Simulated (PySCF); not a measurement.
# CH₅GaO: NMR shifts at several levels of theory

How much do the NMR shifts of CH₅GaO (`C[O][GaH2]`) depend on the level of theory, and what does each level cost?

The runs use PySCF 2.14.0, with density-fitted response routines of our own; the level of theory stands in each step. All values are computed, except where a source is named. Atoms count from 0, in the outputs and in this text.

### Step 1. The molecule as given

8 atoms, charge 0, multiplicity 1; geometry from: GFN2-xTB. The atoms were then displaced at random by about 0.01 Å, so the start is not that level's minimum.

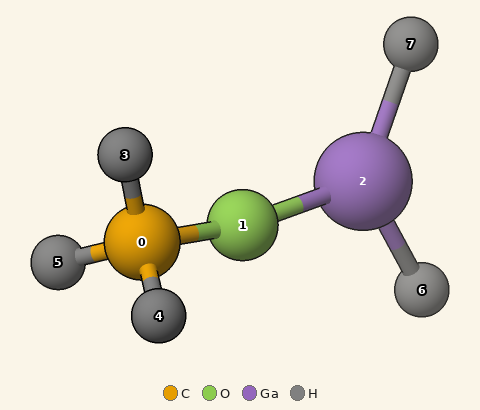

The starting geometry (carbon amber, oxygen green, gallium purple, hydrogen grey), atoms numbered; sticks join atoms by distance.

### Step 2. Relaxing the molecule at PBE0-D3(BJ)/def2-SVP

What the job is given:

```
{"job": {"xc": "PBE0", "basis": "def2-SVP", "d3": "d3bj", "grid": 1, "shake": 0.01, "kind": "geom"}, "charge": 0, "multiplicity": 1}
C     -1.326930    -0.214650    -0.181440
O      0.048080    -0.122430    -0.004780
Ga     1.672950     0.247040     0.217000
H     -1.770200     0.798960    -0.080140
H     -1.780570    -0.870560     0.547290
H     -1.568630    -0.570090    -1.186500
H      2.585980    -1.010600     0.304060
H      2.194450     1.723200     0.332040
```

Launch:

```
OMP_NUM_THREADS=1 python probes_run.py task.json out
```

One launch serves the whole session: the jobs run in the order shown.

The program printed:

```text
step   0  E = -2040.45347851  max force = 0.050321
step   1  E = -2040.45950100  max force = 0.028013
step   2  E = -2040.46145840  max force = 0.008858
step   3  E = -2040.46383919  max force = 0.021457
step   4  E = -2040.46562422  max force = 0.027804
step   5  E = -2040.46694985  max force = 0.012378
step   6  E = -2040.46737983  max force = 0.002804
step   7  E = -2040.46745541  max force = 0.000853
step   8  E = -2040.46746155  max force = 0.000298
optimisation converged
```

It took 22 s on 1 thread of Arm Neoverse V1, shared host; peak memory 0.36 GiB.

Relaxation path:

| step | energy from step 0 (eV) | largest force component (eV/Å) |
| --- | --- | --- |
| 0 | 0.0000 | 2.5876 |
| 1 | -0.1639 | 1.4405 |
| 2 | -0.2171 | 0.4555 |
| 3 | -0.2819 | 1.1034 |
| 4 | -0.3305 | 1.4297 |
| 5 | -0.3666 | 0.6365 |
| 6 | -0.3783 | 0.1442 |
| 7 | -0.3803 | 0.0439 |
| 8 | -0.3805 | 0.0153 |

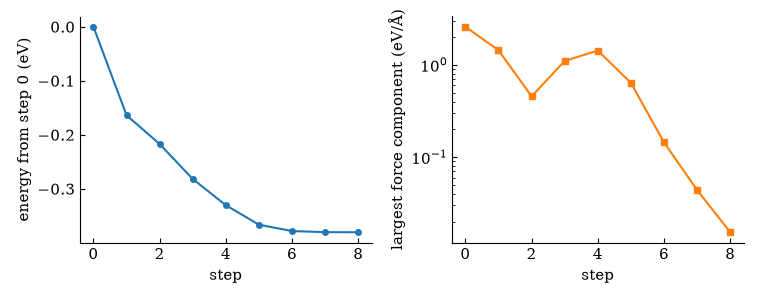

Energy and force, step by step.

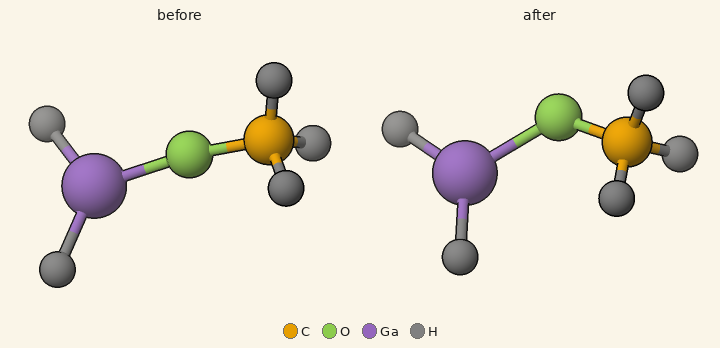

Before and after, at one scale.

Close pairs (by a distance rule), those that changed most:

| bond | before (Å) | after (Å) | change (Å) |
| --- | --- | --- | --- |
| O1–Ga2 | 1.681 | 1.783 | +0.102 |
| C0–H4 | 1.080 | 1.105 | +0.025 |
| C0–H5 | 1.093 | 1.106 | +0.012 |
| C0–O1 | 1.389 | 1.394 | +0.005 |
| Ga2–H7 | 1.570 | 1.567 | -0.003 |
| C0–H3 | 1.111 | 1.108 | -0.003 |
| Ga2–H6 | 1.557 | 1.557 | +0.000 |

The final coordinates are the input of the step that follows.

| at the end point | value |
| --- | --- |
| point group (found at 0.08 Å tolerance) | C1 |
| rotational constants (GHz, main isotopes) | 39.455, 3.949, 3.673 |
| dipole moment (D) | 1.12 |

### Step 3. Shielding tensors: HF/pcSseg-2

What the job is given:

```
{"job": {"kind": "nmr", "xc": "HF", "basis": "pcSseg-2", "pop": false}, "charge": 0, "multiplicity": 1}
C     -1.207044    -0.138977    -0.166888
O      0.034367    -0.758703    -0.030324
Ga     1.597688     0.067770     0.197820
H     -1.176099     0.956807    -0.003618
H     -1.926749    -0.561959     0.556811
H     -1.621517    -0.310768    -1.177265
H      2.806875    -0.906378     0.310613
H      1.546855     1.632751     0.260463
```

Level: GIAO HF/pcSseg-2 NMR shielding, non-relativistic, gas phase.

The program printed:

```text
final grid: 62568 points
cycle   1  E = -2038.8542906499  dE = -5.366e-01  |g| = 8.091e-01  |ddm| = 1.788e+00
cycle   2  E = -2038.9054924358  dE = -5.120e-02  |g| = 6.404e-01  |ddm| = 5.334e-01
cycle   3  E = -2038.9504170194  dE = -4.492e-02  |g| = 5.874e-02  |ddm| = 2.213e-01
cycle   4  E = -2038.9513480966  dE = -9.311e-04  |g| = 2.075e-02  |ddm| = 6.326e-02
cycle   5  E = -2038.9514317172  dE = -8.362e-05  |g| = 6.524e-03  |ddm| = 1.518e-02
cycle   6  E = -2038.9514397512  dE = -8.034e-06  |g| = 1.510e-03  |ddm| = 5.335e-03
cycle   7  E = -2038.9514403500  dE = -5.988e-07  |g| = 3.517e-04  |ddm| = 1.317e-03
cycle   8  E = -2038.9514404015  dE = -5.149e-08  |g| = 7.511e-05  |ddm| = 4.745e-04
cycle   9  E = -2038.9514404047  dE = -3.207e-09  |g| = 1.902e-05  |ddm| = 1.231e-04
cycle  10  E = -2038.9514404049  dE = -2.610e-10  |g| = 4.428e-06  |ddm| = 3.511e-05
converged SCF energy = -2038.9514404049

GIAO shielding tensors (ppm)
atom      isotropic    diamagn.    paramagn.     s11        s22        s33       span
  0 C      137.741     233.281     -95.541    112.814    113.385    187.023     74.209
  1 O      284.649     387.889    -103.240    135.707    318.638    399.601    263.895
  2 Ga    1553.142    2637.983   -1084.842   1442.853   1468.041   1748.531    305.678
  3 H       28.196      29.641      -1.445     24.074     26.688     33.825      9.751
  4 H       28.021      28.324      -0.303     23.978     25.773     34.313     10.335
  5 H       28.076      28.418      -0.342     24.040     25.757     34.432     10.392
  6 H       27.014      28.099      -1.085     21.309     21.673     38.060     16.751
  7 H       26.868      28.390      -1.522     21.675     21.906     37.024     15.349
```

Run time: 8.9 s. Hardware: 1 thread of Arm Neoverse V1, shared host; peak memory 0.86 GiB.

The references, computed at this level on geometries of the same kind, shield at (ppm): ¹H TMS 31.68, ¹³C TMS 191.5, ¹⁷O H2O 326.3, ⁷¹Ga GaH4- 1831. Their shielding less the atom's gives the shift. The references are single molecules in the gas phase, so shifts against H2O, NH3, PH3, H3PO4 or CFCl3 are not on the usual liquid scales and can be off by tens of ppm. Shifts against hydride references such as AlH4− lie on their own scale. Atoms listed in one row are averaged.

| atoms | environment | σ (ppm) | δ (ppm) |
| --- | --- | --- | --- |
| C0 | methyl carbon bonded to O | 137.7 | 53.7 |
| H6, H7 | hydrogen on a Ga bonded to O | 26.94 | 4.74 |
| H3, H4, H5 | hydrogen on a methyl carbon bonded to O | 28.10 | 3.58 |
| O1 | oxygen bonded to C, Ga | 284.6 | 41.7 |
| Ga2 | Ga bonded to O, 2 H | 1553 | 277 |

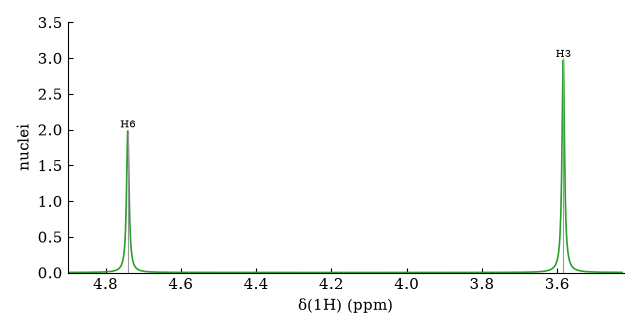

¹H lines at the computed shifts, without couplings. Lines are broadened to a width of 0.01 ppm (Lorentzian).

### Step 4. NMR shieldings: LDA/pcSseg-2

The job, as its differences from that of step 3:

```diff
@@ -1,2 +1,2 @@
-{"job": {"kind": "nmr", "xc": "HF", "basis": "pcSseg-2", "pop": false}, "charge": 0, "multiplicity": 1}
+{"job": {"kind": "nmr", "xc": "LDA", "basis": "pcSseg-2", "pop": false}, "charge": 0, "multiplicity": 1}
 C     -1.207044    -0.138977    -0.166888
```

With the program's defaults for keys left out, this is: GIAO LDA/pcSseg-2 NMR shielding, non-relativistic, gas phase.

The program printed:

```text
coarse grid: 30136 points
cycle   1  E = -2037.0764209403  dE = -3.278e-01  |g| = 1.765e+00  |ddm| = 1.940e+00
cycle   2  E = -2034.0405990316  dE =  3.036e+00  |g| = 4.105e+00  |ddm| = 3.464e+00
cycle   3  E = -2037.0985086589  dE = -3.058e+00  |g| = 1.136e+00  |ddm| = 3.413e+00
cycle   4  E = -2037.3365770817  dE = -2.381e-01  |g| = 1.649e-01  |ddm| = 5.482e-01
cycle   5  E = -2037.3410466301  dE = -4.470e-03  |g| = 1.000e-01  |ddm| = 2.619e-01
cycle   6  E = -2037.3433694923  dE = -2.323e-03  |g| = 3.564e-02  |ddm| = 9.161e-02
cycle   7  E = -2037.3436138074  dE = -2.443e-04  |g| = 1.008e-02  |ddm| = 1.880e-02
cycle   8  E = -2037.3436368395  dE = -2.303e-05  |g| = 1.939e-03  |ddm| = 7.123e-03
cycle   9  E = -2037.3436374532  dE = -6.137e-07  |g| = 5.378e-04  |ddm| = 1.380e-03
final grid: 62568 points
cycle  10  E = -2037.3436357172  dE =  1.783e-07  |g| = 1.287e-03  |ddm| = 1.723e-03
cycle  11  E = -2037.3436332445  dE =  2.473e-06  |g| = 3.801e-03  |ddm| = 2.727e-03
cycle  12  E = -2037.3436360572  dE = -2.813e-06  |g| = 1.921e-04  |ddm| = 1.987e-03
cycle  13  E = -2037.3436360668  dE = -9.588e-09  |g| = 5.089e-05  |ddm| = 1.677e-04
cycle  14  E = -2037.3436360671  dE = -2.774e-10  |g| = 5.244e-06  |ddm| = 2.026e-05
converged SCF energy = -2037.3436360671

GIAO shielding tensors (ppm)
atom      isotropic    diamagn.    paramagn.     s11        s22        s33       span
  0 C      114.841     239.080    -124.238     81.950     82.631    179.943     97.993
  1 O      148.119     386.885    -238.766   -129.437    211.467    362.328    491.766
  2 Ga    1171.964    2639.145   -1467.180   1050.722   1135.313   1329.859    279.137
  3 H       26.222      28.860      -2.638     23.008     24.195     31.465      8.457
  4 H       26.350      27.881      -1.531     22.760     24.030     32.260      9.500
  5 H       26.376      27.933      -1.557     22.748     23.980     32.401      9.654
  6 H       24.739      26.927      -2.188     19.344     19.413     35.460     16.116
  7 H       24.427      27.028      -2.601     18.569     20.165     34.546     15.977
```

It took 19 s on 1 thread of Arm Neoverse V1, shared host; peak memory 0.86 GiB.

This run: δ C0 65.4, O1 186.2, Ga2 489, H6 6.19, H3 4.45 ppm (means over like atoms).

### Step 5. Shielding tensors: PBE/pcSseg-2

The job, as its differences from that of step 4:

```diff
@@ -1,2 +1,2 @@
-{"job": {"kind": "nmr", "xc": "LDA", "basis": "pcSseg-2", "pop": false}, "charge": 0, "multiplicity": 1}
+{"job": {"kind": "nmr", "xc": "PBE", "basis": "pcSseg-2", "pop": false}, "charge": 0, "multiplicity": 1}
 C     -1.207044    -0.138977    -0.166888
```

With the program's defaults for keys left out, this is: GIAO PBE/pcSseg-2 NMR shielding, non-relativistic, gas phase.

The program printed:

```text
coarse grid: 30136 points
cycle   1  E = -2040.5951187510  dE = -3.292e-01  |g| = 1.676e+00  |ddm| = 1.906e+00
cycle   2  E = -2037.6559771709  dE =  2.939e+00  |g| = 3.963e+00  |ddm| = 3.553e+00
cycle   3  E = -2040.6372105866  dE = -2.981e+00  |g| = 1.059e+00  |ddm| = 3.487e+00
cycle   4  E = -2040.8461474887  dE = -2.089e-01  |g| = 1.639e-01  |ddm| = 5.365e-01
cycle   5  E = -2040.8498922139  dE = -3.745e-03  |g| = 8.754e-02  |ddm| = 2.275e-01
cycle   6  E = -2040.8516015016  dE = -1.709e-03  |g| = 3.239e-02  |ddm| = 7.756e-02
cycle   7  E = -2040.8518050681  dE = -2.036e-04  |g| = 8.804e-03  |ddm| = 1.745e-02
cycle   8  E = -2040.8518226907  dE = -1.762e-05  |g| = 1.519e-03  |ddm| = 6.145e-03
cycle   9  E = -2040.8518230984  dE = -4.078e-07  |g| = 4.332e-04  |ddm| = 1.213e-03
final grid: 62568 points
cycle  10  E = -2040.8518369227  dE =  4.319e-08  |g| = 9.303e-04  |ddm| = 1.674e-03
cycle  11  E = -2040.8518357890  dE =  1.134e-06  |g| = 2.587e-03  |ddm| = 1.930e-03
cycle  12  E = -2040.8518371021  dE = -1.313e-06  |g| = 1.612e-04  |ddm| = 1.400e-03
cycle  13  E = -2040.8518371097  dE = -7.616e-09  |g| = 3.299e-05  |ddm| = 1.590e-04
cycle  14  E = -2040.8518371098  dE = -1.501e-10  |g| = 4.218e-06  |ddm| = 1.545e-05
converged SCF energy = -2040.8518371098

GIAO shielding tensors (ppm)
atom      isotropic    diamagn.    paramagn.     s11        s22        s33       span
  0 C      115.213     238.547    -123.333     83.688     84.842    177.111     93.422
  1 O      159.646     387.210    -227.564    -93.033    219.822    352.149    445.182
  2 Ga    1260.974    2639.391   -1378.417   1176.262   1199.325   1407.335    231.072
  3 H       26.757      29.273      -2.516     23.521     24.711     32.038      8.516
  4 H       26.867      28.130      -1.263     23.285     24.563     32.754      9.469
  5 H       26.890      28.211      -1.321     23.268     24.509     32.893      9.626
  6 H       25.534      27.704      -2.169     20.146     20.212     36.245     16.099
  7 H       25.227      27.879      -2.652     19.431     20.892     35.359     15.928
```

It took 22 s on 1 thread of Arm Neoverse V1, shared host; peak memory 0.74 GiB.

Key values: δ C0 64.2, O1 168.2, Ga2 416, H6 5.80, H3 4.34 ppm (means over like atoms).

### Step 6. Nuclear shieldings: BLYP/pcSseg-2

The job, as its differences from that of step 5:

```diff
@@ -1,2 +1,2 @@
-{"job": {"kind": "nmr", "xc": "PBE", "basis": "pcSseg-2", "pop": false}, "charge": 0, "multiplicity": 1}
+{"job": {"kind": "nmr", "xc": "BLYP", "basis": "pcSseg-2", "pop": false}, "charge": 0, "multiplicity": 1}
 C     -1.207044    -0.138977    -0.166888
```

Method: GIAO BLYP/pcSseg-2 NMR shielding, non-relativistic, gas phase.

The program printed:

```text
coarse grid: 30136 points
cycle   1  E = -2041.0441348056  dE = -3.037e-01  |g| = 1.735e+00  |ddm| = 1.910e+00
cycle   2  E = -2037.7192216861  dE =  3.325e+00  |g| = 4.143e+00  |ddm| = 4.179e+00
cycle   3  E = -2041.0870879384  dE = -3.368e+00  |g| = 1.112e+00  |ddm| = 4.106e+00
cycle   4  E = -2041.3175149761  dE = -2.304e-01  |g| = 1.753e-01  |ddm| = 5.725e-01
cycle   5  E = -2041.3216778809  dE = -4.163e-03  |g| = 9.354e-02  |ddm| = 2.470e-01
cycle   6  E = -2041.3236684091  dE = -1.991e-03  |g| = 3.601e-02  |ddm| = 8.483e-02
cycle   7  E = -2041.3239218209  dE = -2.534e-04  |g| = 9.332e-03  |ddm| = 1.964e-02
cycle   8  E = -2041.3239419004  dE = -2.008e-05  |g| = 1.580e-03  |ddm| = 6.781e-03
cycle   9  E = -2041.3239423393  dE = -4.389e-07  |g| = 4.778e-04  |ddm| = 1.407e-03
final grid: 62568 points
cycle  10  E = -2041.3239514411  dE =  4.608e-08  |g| = 9.592e-04  |ddm| = 1.743e-03
cycle  11  E = -2041.3239502270  dE =  1.214e-06  |g| = 2.683e-03  |ddm| = 2.043e-03
cycle  12  E = -2041.3239516354  dE = -1.408e-06  |g| = 2.107e-04  |ddm| = 1.467e-03
cycle  13  E = -2041.3239516490  dE = -1.351e-08  |g| = 4.198e-05  |ddm| = 2.178e-04
cycle  14  E = -2041.3239516491  dE = -1.905e-10  |g| = 4.882e-06  |ddm| = 1.748e-05
converged SCF energy = -2041.3239516491

GIAO shielding tensors (ppm)
atom      isotropic    diamagn.    paramagn.     s11        s22        s33       span
  0 C      110.373     236.115    -125.741     78.656     79.961    172.503     93.847
  1 O      147.279     388.530    -241.251   -110.060    207.700    344.196    454.256
  2 Ga    1250.735    2638.978   -1388.243   1164.555   1195.159   1392.490    227.935
  3 H       26.920      29.273      -2.353     23.817     24.827     32.116      8.300
  4 H       27.013      28.361      -1.348     23.505     24.748     32.786      9.281
  5 H       27.039      28.417      -1.378     23.493     24.689     32.935      9.442
  6 H       25.741      27.830      -2.089     20.372     20.423     36.428     16.057
  7 H       25.427      27.892      -2.465     19.631     21.114     35.535     15.904
```

Run time: 22 s. Hardware: 1 thread of Arm Neoverse V1, shared host; peak memory 0.74 GiB.

In short: δ C0 64.6, O1 177.9, Ga2 410, H6 5.79, H3 4.39 ppm (means over like atoms).

### Step 7. Shielding tensors: BP86/pcSseg-2

The job, as its differences from that of step 6:

```diff
@@ -1,2 +1,2 @@
-{"job": {"kind": "nmr", "xc": "BLYP", "basis": "pcSseg-2", "pop": false}, "charge": 0, "multiplicity": 1}
+{"job": {"kind": "nmr", "xc": "BP86", "basis": "pcSseg-2", "pop": false}, "charge": 0, "multiplicity": 1}
 C     -1.207044    -0.138977    -0.166888
```

Level: GIAO BP86/pcSseg-2 NMR shielding, non-relativistic, gas phase.

The program printed:

```text
coarse grid: 30136 points
cycle   1  E = -2041.2975562694  dE = -3.253e-01  |g| = 1.675e+00  |ddm| = 1.897e+00
cycle   2  E = -2038.3681183765  dE =  2.929e+00  |g| = 3.967e+00  |ddm| = 3.348e+00
cycle   3  E = -2041.3453142612  dE = -2.977e+00  |g| = 1.040e+00  |ddm| = 3.277e+00
cycle   4  E = -2041.5481513247  dE = -2.028e-01  |g| = 1.717e-01  |ddm| = 5.342e-01
cycle   5  E = -2041.5519222390  dE = -3.771e-03  |g| = 8.840e-02  |ddm| = 2.240e-01
cycle   6  E = -2041.5536459424  dE = -1.724e-03  |g| = 3.332e-02  |ddm| = 7.760e-02
cycle   7  E = -2041.5538582401  dE = -2.123e-04  |g| = 9.490e-03  |ddm| = 1.777e-02
cycle   8  E = -2041.5538783978  dE = -2.016e-05  |g| = 1.662e-03  |ddm| = 6.238e-03
cycle   9  E = -2041.5538788827  dE = -4.849e-07  |g| = 4.609e-04  |ddm| = 1.312e-03
final grid: 62568 points
cycle  10  E = -2041.5538881343  dE =  1.047e-08  |g| = 9.598e-04  |ddm| = 1.631e-03
cycle  11  E = -2041.5538868517  dE =  1.283e-06  |g| = 2.668e-03  |ddm| = 1.950e-03
cycle  12  E = -2041.5538883152  dE = -1.464e-06  |g| = 1.662e-04  |ddm| = 1.410e-03
cycle  13  E = -2041.5538882967  dE =  1.853e-08  |g| = 3.132e-05  |ddm| = 1.709e-04
cycle  14  E = -2041.5538882969  dE = -1.460e-10  |g| = 4.391e-06  |ddm| = 1.487e-05
converged SCF energy = -2041.5538882969

GIAO shielding tensors (ppm)
atom      isotropic    diamagn.    paramagn.     s11        s22        s33       span
  0 C      114.824     238.374    -123.550     83.670     84.770    176.033     92.364
  1 O      157.505     386.808    -229.302    -97.640    219.002    351.154    448.794
  2 Ga    1249.112    2639.513   -1390.401   1161.892   1193.427   1392.017    230.125
  3 H       26.816      29.362      -2.546     23.547     24.802     32.099      8.552
  4 H       26.940      28.176      -1.236     23.389     24.638     32.795      9.406
  5 H       26.962      28.255      -1.293     23.378     24.579     32.928      9.550
  6 H       25.514      27.668      -2.154     20.124     20.209     36.208     16.083
  7 H       25.210      27.823      -2.613     19.416     20.874     35.340     15.924
```

Wall time 22 s (1 thread of Arm Neoverse V1, shared host); peak memory 0.74 GiB.

Key values: δ C0 64.3, O1 168.6, Ga2 416, H6 5.87, H3 4.33 ppm (means over like atoms).

### Step 8. NMR shieldings: OPBE/pcSseg-2

The job, as its differences from that of step 7:

```diff
@@ -1,2 +1,2 @@
-{"job": {"kind": "nmr", "xc": "BP86", "basis": "pcSseg-2", "pop": false}, "charge": 0, "multiplicity": 1}
+{"job": {"kind": "nmr", "xc": "OPBE", "basis": "pcSseg-2", "pop": false}, "charge": 0, "multiplicity": 1}
 C     -1.207044    -0.138977    -0.166888
```

Method: GIAO OPBE/pcSseg-2 NMR shielding, non-relativistic, gas phase.

The program printed:

```text
coarse grid: 30136 points
cycle   1  E = -2041.5711034480  dE = -4.070e-01  |g| = 1.320e+00  |ddm| = 1.910e+00
cycle   2  E = -2039.2323748209  dE =  2.339e+00  |g| = 3.342e+00  |ddm| = 3.321e+00
cycle   3  E = -2041.6527256702  dE = -2.420e+00  |g| = 7.412e-01  |ddm| = 3.242e+00
cycle   4  E = -2041.7550080486  dE = -1.023e-01  |g| = 2.194e-01  |ddm| = 4.554e-01
cycle   5  E = -2041.7591626862  dE = -4.155e-03  |g| = 6.525e-02  |ddm| = 1.445e-01
cycle   6  E = -2041.7598858750  dE = -7.232e-04  |g| = 2.180e-02  |ddm| = 4.973e-02
cycle   7  E = -2041.7599697503  dE = -8.388e-05  |g| = 7.398e-03  |ddm| = 1.233e-02
cycle   8  E = -2041.7599826606  dE = -1.291e-05  |g| = 1.020e-03  |ddm| = 5.502e-03
cycle   9  E = -2041.7599828666  dE = -2.059e-07  |g| = 2.259e-04  |ddm| = 8.609e-04
final grid: 62568 points
cycle  10  E = -2041.7600163813  dE = -1.177e-07  |g| = 2.662e-04  |ddm| = 1.826e-03
cycle  11  E = -2041.7600163456  dE =  3.563e-08  |g| = 5.216e-04  |ddm| = 4.660e-04
cycle  12  E = -2041.7600163951  dE = -4.947e-08  |g| = 1.074e-04  |ddm| = 3.126e-04
cycle  13  E = -2041.7600163978  dE = -2.683e-09  |g| = 1.127e-05  |ddm| = 8.959e-05
cycle  14  E = -2041.7600163978  dE = -1.137e-11  |g| = 7.810e-06  |ddm| = 8.311e-06
converged SCF energy = -2041.7600163978

GIAO shielding tensors (ppm)
atom      isotropic    diamagn.    paramagn.     s11        s22        s33       span
  0 C      122.751     241.655    -118.904     92.548     94.208    181.497     88.949
  1 O      197.436     386.742    -189.305    -14.748    252.903    354.154    368.902
  2 Ga    1334.188    2641.503   -1307.316   1243.303   1269.556   1489.704    246.401
  3 H       26.991      29.471      -2.480     23.531     25.008     32.435      8.905
  4 H       27.087      27.956      -0.868     23.375     24.745     33.141      9.766
  5 H       27.104      28.094      -0.990     23.353     24.696     33.263      9.910
  6 H       25.875      28.068      -2.193     20.489     20.523     36.614     16.125
  7 H       25.604      28.527      -2.923     19.971     21.101     35.740     15.769
```

It took 22 s on 1 thread of Arm Neoverse V1, shared host; peak memory 0.74 GiB.

In short: δ C0 61.7, O1 131.8, Ga2 361, H6 5.46, H3 4.14 ppm (means over like atoms).

### Step 9. Nuclear shieldings: KT2/pcSseg-2

The job, as its differences from that of step 8:

```diff
@@ -1,2 +1,2 @@
-{"job": {"kind": "nmr", "xc": "OPBE", "basis": "pcSseg-2", "pop": false}, "charge": 0, "multiplicity": 1}
+{"job": {"kind": "nmr", "xc": "KT2", "basis": "pcSseg-2", "pop": false}, "charge": 0, "multiplicity": 1}
 C     -1.207044    -0.138977    -0.166888
```

With the program's defaults for keys left out, this is: GIAO KT2/pcSseg-2 NMR shielding, non-relativistic, gas phase.

The program printed:

```text
coarse grid: 30136 points
cycle   1  E = -2051.0094194819  dE = -3.599e-01  |g| = 1.117e+00  |ddm| = 1.823e+00
cycle   2  E = -2048.3626596418  dE =  2.647e+00  |g| = 3.242e+00  |ddm| = 3.423e+00
cycle   3  E = -2051.1421595236  dE = -2.779e+00  |g| = 4.714e-01  |ddm| = 3.308e+00
cycle   4  E = -2051.1809486131  dE = -3.879e-02  |g| = 3.294e-01  |ddm| = 4.303e-01
cycle   5  E = -2051.1912889359  dE = -1.034e-02  |g| = 6.087e-02  |ddm| = 1.243e-01
cycle   6  E = -2051.1919027210  dE = -6.138e-04  |g| = 1.616e-02  |ddm| = 4.448e-02
cycle   7  E = -2051.1919434368  dE = -4.072e-05  |g| = 6.792e-03  |ddm| = 9.810e-03
cycle   8  E = -2051.1919549539  dE = -1.152e-05  |g| = 9.528e-04  |ddm| = 4.723e-03
cycle   9  E = -2051.1919551474  dE = -1.934e-07  |g| = 2.152e-04  |ddm| = 9.894e-04
final grid: 62568 points
cycle  10  E = -2051.1919449603  dE = -1.555e-07  |g| = 2.880e-04  |ddm| = 1.709e-03
cycle  11  E = -2051.1919449513  dE =  8.906e-09  |g| = 4.518e-04  |ddm| = 5.913e-04
cycle  12  E = -2051.1919449809  dE = -2.955e-08  |g| = 6.684e-05  |ddm| = 2.578e-04
cycle  13  E = -2051.1919449819  dE = -1.051e-09  |g| = 2.066e-05  |ddm| = 6.830e-05
cycle  14  E = -2051.1919449820  dE = -5.684e-11  |g| = 1.248e-05  |ddm| = 1.738e-05
converged SCF energy = -2051.1919449820

GIAO shielding tensors (ppm)
atom      isotropic    diamagn.    paramagn.     s11        s22        s33       span
  0 C      118.871     238.071    -119.200     87.755     89.076    179.781     92.026
  1 O      158.015     386.010    -227.995    -96.109    218.960    351.196    447.305
  2 Ga    1316.058    2644.060   -1328.002   1230.660   1254.623   1462.890    232.230
  3 H       26.756      29.469      -2.713     23.504     24.724     32.039      8.535
  4 H       26.888      28.020      -1.131     23.333     24.555     32.777      9.444
  5 H       26.910      28.127      -1.217     23.308     24.510     32.911      9.604
  6 H       25.582      27.676      -2.094     20.265     20.288     36.192     15.927
  7 H       25.285      27.802      -2.517     19.578     20.959     35.319     15.741
```

Wall time 22 s (1 thread of Arm Neoverse V1, shared host); peak memory 0.74 GiB.

In short: δ C0 63.4, O1 166.3, Ga2 404, H6 5.74, H3 4.33 ppm (means over like atoms).

[end of part 1 of 2]
